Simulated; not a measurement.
# Dielectric response of NaF (001) films, part 3 of 4

How well do thin rocksalt NaF (001) films screen a perpendicular field?

Plane-wave DFT, PBEsol, built-in PAW.

So far. Step 8 (Field on, atoms free, 6 atoms, field -0.05 V/Å): The dipole is -0.0194 e·Å, and the gap on the mesh 5.722 eV. Step 9 (Response with the atoms relaxed, 6 atoms, units 3): The induced dipole is that of a conductor 6.57 Å thick.

### 10. Relaxing the film, 10 atoms, units 5

This step: plane-wave DFT, PBEsol, built-in PAW.

System of this step: NaF (001), 5 units. The cell holds 10 atoms: 5 Na and 5 F. Its edges and angles: a = 3.274 Å, b = 3.274 Å, c = 27.260 Å, α = 90.0°, β = 90.0°, γ = 90.0°. It derives from NaF (rocksalt NaF). Vacuum lies along c.

The next thickness, treated alike, so that differences show the interior and the faces cancel.

The input, input.yaml:

```yaml
crystal:
  lattice:
    - [3.2739044, 0.0, 0.0]
    - [0.0, 3.2739044, 0.0]
    - [0.0, 0.0, 27.26]
  atoms:
    - { symbol: Na, position: [0.5, 0.5, 0.3301540719] }
    - { symbol: F, position: [0.0, 0.0, 0.3301540719] }
    - { symbol: Na, position: [0.0, 0.0, 0.415077036] }
    - { symbol: F, position: [0.5, 0.5, 0.415077036] }
    - { symbol: Na, position: [0.5, 0.5, 0.5] }
    - { symbol: F, position: [0.0, 0.0, 0.5] }
    - { symbol: Na, position: [0.0, 0.0, 0.584922964] }
    - { symbol: F, position: [0.5, 0.5, 0.584922964] }
    - { symbol: Na, position: [0.5, 0.5, 0.6698459281] }
    - { symbol: F, position: [0.0, 0.0, 0.6698459281] }
kpoints:
  mp_grid: { grid: [8, 8, 1] }
hamiltonian:
  xc: pbesol
scf:
  occupations: { method: fixed }
  convergence: { dr2_threshold: 1.0e-09 }
efield:
  axis: 3
  dipole_correction: true
  ramp_position: 0.97
  ramp_width: 0.06
relax:
  f_tol: 0.003
  max_steps: 100
output:
  write_potential: true
  write_density: true
  volumetric_format: npy
```

Run with:

```bash
$ dft run input.yaml --threads 4 --pin off --max-ram 6144MiB --backend cpu --events-out ev --progress --plain --runs-dir out
```

Numbers of over 12 decimals in the logs are rounded to 6 here.

Log:

```text
[...]
Crystal: 10 atoms, lattice volume = 292.185 Å³
Basis set: ecut = 420 eV, 5795 PW (Γ), exchange–correlation on 48×48×384 points (8 copies of the dense FFT grid, shifted against one another)
Bands: 50, of which v1, the nominal top of the filled ones, is band 40 counted from 1 (39 counted from 0)
Symmetry: 8 space group operations
k-points: 15 of 64
[...]
- { symbol: F, position: [0, 0.0, 0.330007] }
    - { symbol: Na, position: [0, 0.0, 0.415019] }
    - { symbol: F, position: [0.5, 0.5, 0.415157] }
    - { symbol: Na, position: [0.5, 0.5, 0.500000] }
    - { symbol: F, position: [0, 0.0, 0.500000] }
    - { symbol: Na, position: [0, 0.0, 0.584981] }
    - { symbol: F, position: [0.5, 0.5, 0.584843] }
    - { symbol: Na, position: [0.5, 0.5, 0.669148] }
    - { symbol: F, position: [0, 0.0, 0.669993] }
[key lines of the parts left out:]
SCF converged after 5 iterations
Free energy (F): -11394.216857 eV
Fermi energy:    -3.502444 eV
Dipole field:    D = 0.000000 V/Å  (p = 0.000000 e·Å, saw-weighted, corrected)
Work function:   Φ+ = 6.8321 eV   Φ− = 6.8321 eV
```

Elapsed: 14 s, on 4 threads of Arm Neoverse V2, shared host; peak memory 0.67 GiB; 55 s of CPU time.

Step by step:

```csv
step,energy less that of the first step (eV),largest force component (eV/Å)
1,0.0000,0.0903
2,-0.0018,0.0220
3,-0.0020,0.0071
4,-0.0020,0.0047
5,-0.0020,0.0001
```

The run keeps the 8 symmetry operations that it works with, so distortions that break them were not tested.

The atoms that moved most (Å):

```csv
atom,dx,dy,dz,length
Na1,0.000,0.000,0.019,0.019
Na9,0.000,0.000,-0.019,0.019
```

The relaxed structure:

```cif
data_structure
_symmetry_space_group_name_H-M 'P 1'
_symmetry_Int_Tables_number 1
_cell_length_a 3.2739
_cell_length_b 3.2739
_cell_length_c 27.2600
_cell_angle_alpha 90.000
_cell_angle_beta 90.000
_cell_angle_gamma 90.000
_cell_volume 292.18
loop_
_atom_site_label
_atom_site_type_symbol
_atom_site_fract_x
_atom_site_fract_y
_atom_site_fract_z
_atom_site_occupancy
Na1 Na 0.50000 0.50000 0.33085 1
F2 F 0.00000 0.00000 0.33001 1
Na3 Na 0.00000 0.00000 0.41502 1
F4 F 0.50000 0.50000 0.41516 1
Na5 Na 0.50000 0.50000 0.50000 1
F6 F 0.00000 0.00000 0.50000 1
Na7 Na 0.00000 0.00000 0.58498 1
F8 F 0.50000 0.50000 0.58484 1
Na9 Na 0.50000 0.50000 0.66915 1
F10 F 0.00000 0.00000 0.66999 1
```

The relaxation took 5 steps and lowered the energy by 0.0020 eV; the largest force on the free atoms ends at 1.0e-4 eV/Å.

The gap is 5.82 eV, with the valence edge 6.83 eV and the conduction edge 1.02 eV under the upper vacuum level.

### 11. The relaxed film, single point, 10 atoms, units 5

The next thickness, treated alike, so that differences show the interior and the faces cancel.

input.yaml, the sections that differ from step 10:

```yaml
crystal:
  lattice:
    - [3.2739044, 0.0, 0.0]
    - [0.0, 3.2739044, 0.0]
    - [0.0, 0.0, 27.26]
  atoms:
    - { symbol: Na, position: [0.5, 0.5, 0.3308519303] }
    - { symbol: F, position: [0.0, 0.0, 0.3300068838] }
    - { symbol: Na, position: [0.0, 0.0, 0.4150193731] }
    - { symbol: F, position: [0.5, 0.5, 0.4151568199] }
    - { symbol: Na, position: [0.5, 0.5, 0.5] }
    - { symbol: F, position: [0.0, 0.0, 0.4999999997] }
    - { symbol: Na, position: [0.0, 0.0, 0.5849806272] }
    - { symbol: F, position: [0.5, 0.5, 0.5848431798] }
    - { symbol: Na, position: [0.5, 0.5, 0.66914807] }
    - { symbol: F, position: [0.0, 0.0, 0.669993116] }
output:
  eigenvalues: true
  write_potential: true
  write_density: true
  volumetric_format: npy
  elf: true
# kpoints, hamiltonian, scf, efield: as in step 10
# relax: removed
```

Log:

```text
[...]
Crystal: 10 atoms, lattice volume = 292.185 Å³
Basis set: ecut = 420 eV, 5795 PW (Γ)
Bands: 50, of which v1, the nominal top of the filled ones, is band 40 counted from 1 (39 counted from 0)
Symmetry: 8 space group operations
k-points: 15 of 64
[...]
k-point 1: bands = [... 36 lower, -3.6496, -3.5580, -3.5313, -3.5172, 2.5996, 2.6763, 3.4654, 3.8171, ... 6 higher]
  k-point 2: bands = [... 36 lower, -3.6517, -3.6400, -3.5593, -3.5535, 3.3559, 3.3894, 4.2349, 4.5182, ... 6 higher]
  k-point 14: bands = [... 36 lower, -3.9854, -3.9854, -3.6793, -3.6688, 8.6429, 8.6564, 9.1621, 9.1621, ... 6 higher]
[key lines of the parts left out:]
SCF converged after 9 iterations
Free energy (F): -11394.217048 eV
Fermi energy:    -3.502321 eV
Dipole field:    D = 0.000000 V/Å  (p = 0.000000 e·Å, saw-weighted, corrected)
Work function:   Φ+ = 6.8319 eV   Φ− = 6.8319 eV
```

Run time: 5.4 s. Hardware: 4 threads; peak memory 0.73 GiB; 21 s of CPU time.

The gap is 5.81 eV, with the valence edge 6.83 eV and the conduction edge 1.02 eV under the upper vacuum level.

### 12. Single point, 10 atoms, units 5, field 0.1 V/Å

input.yaml: that of step 11 with these lines changed.

```diff
@@ -22,3 +22,3 @@
   occupations: { method: fixed }
-  convergence: { dr2_threshold: 1.0e-09 }
+  convergence: { dr2_threshold: 1.0e-10 }
 efield:
@@ -28,4 +28,4 @@
   ramp_width: 0.06
+  amplitude: 0.1
 output:
-  eigenvalues: true
   write_potential: true
@@ -33,2 +33 @@
   volumetric_format: npy
-  elf: true
```

Log:

```text
[...]
Crystal: 10 atoms, lattice volume = 292.185 Å³
Basis set: ecut = 420 eV, 5795 PW (Γ)
Bands: 50, of which v1, the nominal top of the filled ones, is band 40 counted from 1 (39 counted from 0)
Symmetry: 8 space group operations
k-points: 15 of 64
[...]
k-point 0: bands = [... 36 lower, -3.6010, -3.5219, -3.2866, -3.2866, 1.9950, 2.6736, 2.9493, 3.4136, ... 6 higher]
  k-point 1: bands = [... 36 lower, -3.6144, -3.5123, -3.4068, -3.2970, 2.2534, 2.9685, 3.1953, 3.6760, ... 6 higher]
  k-point 2: bands = [... 36 lower, -3.6631, -3.6486, -3.4635, -3.3227, 2.9630, 3.7438, 3.9037, 4.4321, ... 6 higher]
  k-point 14: bands = [... 36 lower, -3.9099, -3.8500, -3.8500, -3.4322, 8.2967, 8.7697, 8.7697, 8.9925, ... 6 higher]
[key lines of the parts left out:]
SCF converged after 12 iterations
Free energy (F): -11394.218757 eV
Fermi energy:    -3.286576 eV
Dipole field:    D = 0.021165 V/Å  (p = 0.034175 e·Å, saw-weighted, corrected)
```

It took 5.6 s on 4 threads; peak memory 0.69 GiB; 22 s of CPU time.

The dipole is 0.0342 e·Å, and the gap on the mesh 5.282 eV.

### 13. Atoms held, 10 atoms, units 5, field -0.1 V/Å

input.yaml: that of step 12 with these lines changed.

```diff
@@ -28,3 +28,3 @@
   ramp_width: 0.06
-  amplitude: 0.1
+  amplitude: -0.1
 output:
```

Log:

```text
[...]
Crystal: 10 atoms, lattice volume = 292.185 Å³
Basis set: ecut = 420 eV, 5795 PW (Γ)
Bands: 50, of which v1, the nominal top of the filled ones, is band 40 counted from 1 (39 counted from 0)
Symmetry: 8 space group operations
k-points: 15 of 64
[...]
k-point 0: bands = [... 36 lower, -3.6010, -3.5219, -3.2866, -3.2866, 1.9950, 2.6736, 2.9493, 3.4136, ... 6 higher]
  k-point 1: bands = [... 36 lower, -3.6144, -3.5123, -3.4068, -3.2970, 2.2534, 2.9685, 3.1953, 3.6760, ... 6 higher]
  k-point 2: bands = [... 36 lower, -3.6631, -3.6486, -3.4635, -3.3227, 2.9630, 3.7438, 3.9037, 4.4321, ... 6 higher]
  k-point 14: bands = [... 36 lower, -3.9099, -3.8500, -3.8500, -3.4322, 8.2967, 8.7697, 8.7697, 8.9925, ... 6 higher]
[key lines of the parts left out:]
SCF converged after 12 iterations
Free energy (F): -11394.218757 eV
Fermi energy:    -3.286576 eV
Dipole field:    D = -0.021165 V/Å  (p = -0.034175 e·Å, saw-weighted, corrected)
```

The job ended after 5.5 s (4 threads; peak memory 0.69 GiB; 22 s of CPU time).

The dipole is -0.0342 e·Å, and the gap on the mesh 5.282 eV.

### 14. Response with the atoms held, 10 atoms, units 5

This step: plane-wave DFT, PBEsol, built-in PAW; response to a field along the normal, atoms held.

Local field over the applied field, running mean. From the potentials at -0.1 and 0.1 V/Å; running mean over 2.315 Å, taken twice. The local field over applied field by z:

```csv
z (Å),local field over applied field
5,0.997
6,0.975
7,0.874
8,0.691
9,0.549
10,0.514
11,0.523
12,0.527
13,0.528
14,0.528
15,0.528
16,0.524
17,0.516
18,0.530
19,0.645
20,0.830
21,0.959
22,0.995
23,0.999
```

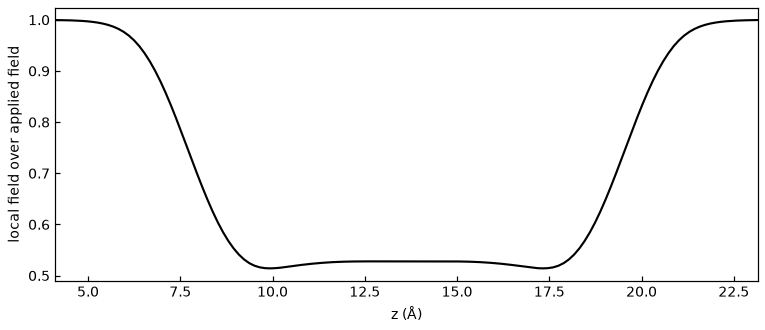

Local field over applied field against z.

The induced dipole is that of a conductor 5.77 Å thick.

### 15. Field on, atoms free, 10 atoms, units 5, field 0.05 V/Å

This step: plane-wave DFT, PBEsol, built-in PAW.

The same pair of relaxations in the field for this thickness.

input.yaml: that of step 13 with these lines changed.

```diff
@@ -28,3 +28,6 @@
   ramp_width: 0.06
-  amplitude: -0.1
+  amplitude: 0.05
+relax:
+  f_tol: 0.0006
+  max_steps: 70
 output:
```

Log:

```text
[...]
Crystal: 10 atoms, lattice volume = 292.185 Å³
Basis set: ecut = 420 eV, 5795 PW (Γ), exchange–correlation on 48×48×384 points (8 copies of the dense FFT grid, shifted against one another)
Bands: 50, of which v1, the nominal top of the filled ones, is band 40 counted from 1 (39 counted from 0)
Symmetry: 8 space group operations
k-points: 15 of 64
[...]
- { symbol: Na, position: [0.5, 0.5, 0.330965] }
    - { symbol: F, position: [0, 0.0, 0.329882] }
    - { symbol: Na, position: [0, 0.0, 0.415092] }
    - { symbol: F, position: [0.5, 0.5, 0.415090] }
    - { symbol: Na, position: [0.5, 0.5, 0.500085] }
    - { symbol: F, position: [0, 0.0, 0.499920] }
    - { symbol: Na, position: [0, 0.0, 0.585053] }
    - { symbol: F, position: [0.5, 0.5, 0.584776] }
    - { symbol: Na, position: [0.5, 0.5, 0.669265] }
    - { symbol: F, position: [0, 0.0, 0.669871] }
[key lines of the parts left out:]
SCF converged after 6 iterations
Free energy (F): -11394.217620 eV
Fermi energy:    -3.476574 eV
Dipole field:    D = 0.018893 V/Å  (p = 0.030506 e·Å, saw-weighted, corrected)
```

Wall time 9.9 s (4 threads); peak memory 0.63 GiB; 38 s of CPU time.

Hardly anything moved in the relaxation; the energy changed by under 0.2 meV an atom.

The relaxation took 3 steps and lowered the energy by 3.4e-4 eV; the largest force on the free atoms ends at 4.4e-4 eV/Å.

The dipole is 0.0305 e·Å, and the gap on the mesh 5.748 eV.

### 16. Relaxing in the field, 10 atoms, units 5, field -0.05 V/Å

The opposite sign, again from the field-free geometry; the difference of the two cancels what relaxes without a field.

input.yaml: that of step 15 with these lines changed.

```diff
@@ -28,3 +28,3 @@
   ramp_width: 0.06
-  amplitude: 0.05
+  amplitude: -0.05
 relax:
```

Log:

```text
[...]
Crystal: 10 atoms, lattice volume = 292.185 Å³
Basis set: ecut = 420 eV, 5795 PW (Γ), exchange–correlation on 48×48×384 points (8 copies of the dense FFT grid, shifted against one another)
Bands: 50, of which v1, the nominal top of the filled ones, is band 40 counted from 1 (39 counted from 0)
Symmetry: 8 space group operations
k-points: 15 of 64
[...]
- { symbol: Na, position: [0.5, 0.5, 0.330735] }
    - { symbol: F, position: [0, 0.0, 0.330129] }
    - { symbol: Na, position: [0, 0.0, 0.414947] }
    - { symbol: F, position: [0.5, 0.5, 0.415224] }
    - { symbol: Na, position: [0.5, 0.5, 0.499915] }
    - { symbol: F, position: [0, 0.0, 0.500080] }
    - { symbol: Na, position: [0, 0.0, 0.584908] }
    - { symbol: F, position: [0.5, 0.5, 0.584910] }
    - { symbol: Na, position: [0.5, 0.5, 0.669035] }
    - { symbol: F, position: [0, 0.0, 0.670118] }
[key lines of the parts left out:]
SCF converged after 6 iterations
Free energy (F): -11394.217620 eV
Fermi energy:    -3.476574 eV
Dipole field:    D = -0.018893 V/Å  (p = -0.030507 e·Å, saw-weighted, corrected)
```

Elapsed: 9.9 s, on 4 threads; peak memory 0.65 GiB.

No atom moved by 0.005 Å in the relaxation.

The relaxation took 3 steps and lowered the energy by 3.4e-4 eV; the largest force on the free atoms ends at 4.4e-4 eV/Å.

The dipole is -0.0305 e·Å, and the gap on the mesh 5.748 eV.

### 17. Response with the atoms relaxed, 10 atoms, units 5

This step: plane-wave DFT, PBEsol, built-in PAW; response to a field along the normal, atoms relaxed.

Local field over the applied field, running mean. From the potentials at -0.05 and 0.05 V/Å; running mean over 2.315 Å, taken twice. Local field over applied field against z:

```csv
z (Å),local field over applied field
6,0.966
8,0.403
10,0.100
12,0.215
14,0.190
16,0.195
18,0.0891
20,0.692
22,0.995
```

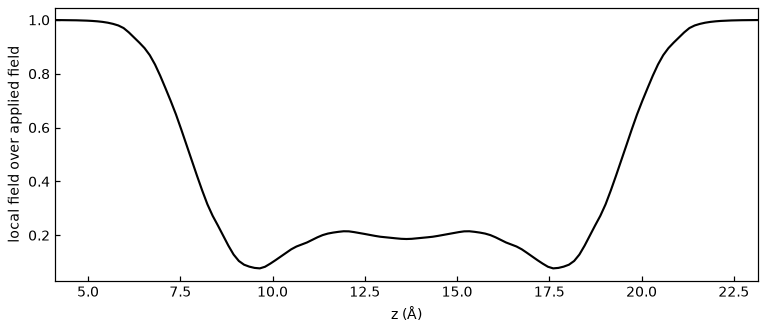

Local field over applied field, plotted against z.

The induced dipole is that of a conductor 10.30 Å thick.

### 18. Relaxation, 16 atoms, units 8

This step: plane-wave DFT, PBEsol, built-in PAW.

System of this step: NaF (001), 8 units. The cell holds 16 atoms: 8 Na and 8 F. Cell: a = 3.274 Å, b = 3.274 Å, c = 34.205 Å, α = 90.0°, β = 90.0°, γ = 90.0°. It derives from NaF (rocksalt NaF). Vacuum lies along c.

The next thickness, treated alike, so that differences show the interior and the faces cancel.

The input, input.yaml:

```yaml
crystal:
  lattice:
    - [3.2739044, 0.0, 0.0]
    - [0.0, 3.2739044, 0.0]
    - [0.0, 0.0, 34.205]
  atoms:
    - { symbol: Na, position: [0.5, 0.5, 0.263119427] }
    - { symbol: F, position: [0.0, 0.0, 0.263119427] }
    - { symbol: Na, position: [0.0, 0.0, 0.3307995907] }
    - { symbol: F, position: [0.5, 0.5, 0.3307995907] }
    - { symbol: Na, position: [0.5, 0.5, 0.3984797544] }
    - { symbol: F, position: [0.0, 0.0, 0.3984797544] }
    - { symbol: Na, position: [0.0, 0.0, 0.4661599181] }
    - { symbol: F, position: [0.5, 0.5, 0.4661599181] }
    - { symbol: Na, position: [0.5, 0.5, 0.5338400819] }
    - { symbol: F, position: [0.0, 0.0, 0.5338400819] }
    - { symbol: Na, position: [0.0, 0.0, 0.6015202456] }
    - { symbol: F, position: [0.5, 0.5, 0.6015202456] }
    - { symbol: Na, position: [0.5, 0.5, 0.6692004093] }
    - { symbol: F, position: [0.0, 0.0, 0.6692004093] }
    - { symbol: Na, position: [0.0, 0.0, 0.736880573] }
    - { symbol: F, position: [0.5, 0.5, 0.736880573] }
kpoints:
  mp_grid: { grid: [8, 8, 1] }
hamiltonian:
  xc: pbesol
scf:
  occupations: { method: fixed }
  convergence: { dr2_threshold: 1.0e-09 }
efield:
  axis: 3
  dipole_correction: true
  ramp_position: 0.97
  ramp_width: 0.06
relax:
  f_tol: 0.003
  max_steps: 100
output:
  write_potential: true
  write_density: true
  volumetric_format: npy
```

Log:

```text
[...]
Crystal: 16 atoms, lattice volume = 366.625 Å³
Basis set: ecut = 420 eV, 7251 PW (Γ), exchange–correlation on 48×48×480 points (8 copies of the dense FFT grid, shifted against one another)
Bands: 80, of which v1, the nominal top of the filled ones, is band 64 counted from 1 (63 counted from 0)
Symmetry: 8 space group operations
k-points: 15 of 64
[...]
- { symbol: F, position: [0.5, 0.5, 0.466169] }
    - { symbol: Na, position: [0.5, 0.5, 0.533837] }
    - { symbol: F, position: [0, 0.0, 0.533831] }
    - { symbol: Na, position: [0, 0.0, 0.601489] }
    - { symbol: F, position: [0.5, 0.5, 0.601512] }
    - { symbol: Na, position: [0.5, 0.5, 0.669229] }
    - { symbol: F, position: [0, 0.0, 0.669118] }
    - { symbol: Na, position: [0, 0.0, 0.736320] }
    - { symbol: F, position: [0.5, 0.5, 0.736996] }
[key lines of the parts left out:]
SCF converged after 5 iterations
Free energy (F): -18230.984093 eV
Fermi energy:    -2.595052 eV
Dipole field:    D = -0.000000 V/Å  (p = -0.000000 e·Å, saw-weighted, corrected)
Work function:   Φ+ = 6.8385 eV   Φ− = 6.8385 eV
```

Wall time 26 s (4 threads); peak memory 0.96 GiB; 1.7 min of CPU time.

Step by step:

```csv
step,energy less that of the first step (eV),largest force component (eV/Å)
1,0.0000,0.0903
2,-0.0018,0.0246
3,-0.0020,0.0062
4,-0.0020,0.0013
```

Forces are held to the 8 operations that the run works with; a distortion that breaks them can't arise in this run.

The atoms that moved most (Å):

```csv
atom,dx,dy,dz,length
Na15,0.000,0.000,-0.019,0.019
Na1,0.000,0.000,0.019,0.019
```

Running mean over 2.315 Å of the planar mean; the ramp of the sawtooth is left out. Table of electron's electrostatic potential energy less the highest filled level by z:

```csv
z (Å),electron's electrostatic potential energy less the highest filled level (eV)
4,6.84
6,6.83
8,3.09
10,1.04
12,1.09
14,1.09
16,1.09
18,1.09
20,1.09
22,1.09
24,1.03
26,2.12
28,6.83
30,6.84
```

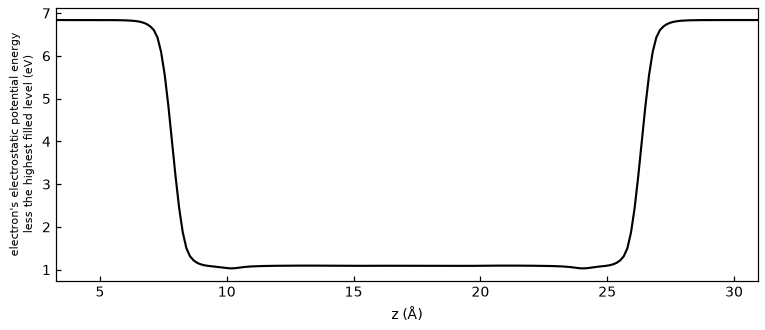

Electron's electrostatic potential energy less the highest filled level against z.

The relaxation took 4 steps and lowered the energy by 0.0020 eV; the largest force on the free atoms ends at 0.0013 eV/Å.

The gap is 5.85 eV, with the valence edge 6.84 eV and the conduction edge 0.99 eV under the upper vacuum level.

### 19. Comparing the runs

Times are for 4 threads of Arm Neoverse V2, shared host. Results by setting:

```csv
no.,units,gap by band count (eV),"ionisation energy, upper face (eV)","electron affinity, upper face (eV)",time,memory (GiB)
1,3,5.738,6.815,1.077,5.5 s,0.50
2,5,5.816,6.832,1.017,14 s,0.67
3,8,5.852,6.839,0.9861,26 s,0.96
```

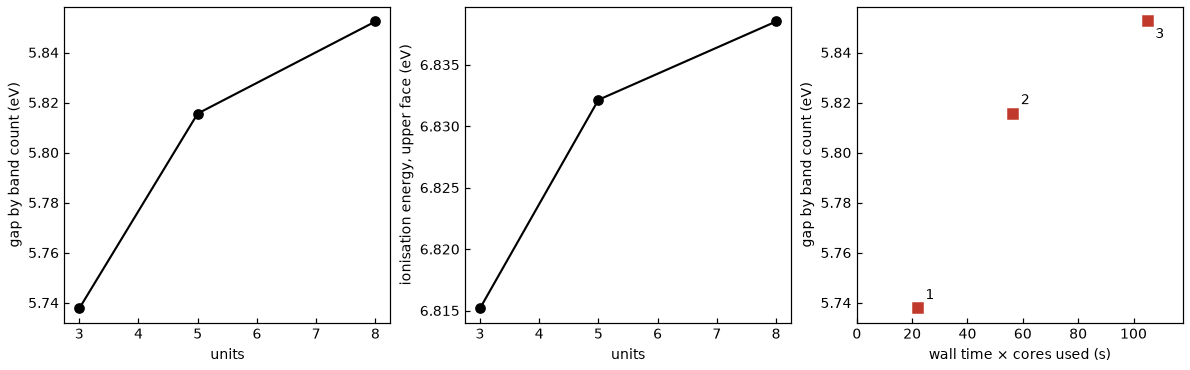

The series as plots; the last panel sets the first result against cost, with the runs numbered as in the table.

The valence density, planar mean (3) oscillates, so the rows of the table below give means over windows of 2 Å about each position, cut where the curve ends. Its maxima inside the range that stand out by 2 % of the span (Å: e/Å³): 9.1: 1.87, 11.3: 1.89, 13.6: 1.87. Its minima: 10.2: 0.0555, 12.4: 0.0555.

The runs together. Table of valence density, planar mean by z; means over each step:

```csv
z (Å),3 (e/Å³),5 (e/Å³),8 (e/Å³)
4,0,0,0
6,2.6e-4,2.6e-4,2.6e-4
8,0.366,0.365,0.365
10,0.508,0.512,0.513
12,0.649,0.646,0.645
14,0.714,0.723,0.722
16,0.00187,0.736,0.736
18,4.2e-6,0.730,0.731
20,0,0.0196,0.684
22,0,3.7e-5,0.225
```

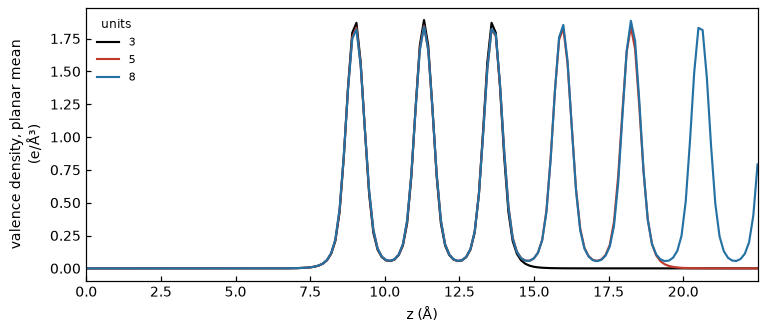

Valence density, planar mean, plotted against z.

[end of part 3 of 4]

[Logs are printed without paths, hosts, clocks, repeated set-up lines and the standing remarks that a program may print on its own settings, such as how far it seeks lower states.]

[Hosts, paths, dates, database ids (printed as entryN), source tags and the programs' standing remarks are cut or masked in the printed files.]

[Maps of the electrostatic potential energy from the program leave out the sawtooth potential of an applied field or a dipole correction, so their vacuum need not be flat; planar profiles and work functions include it.]
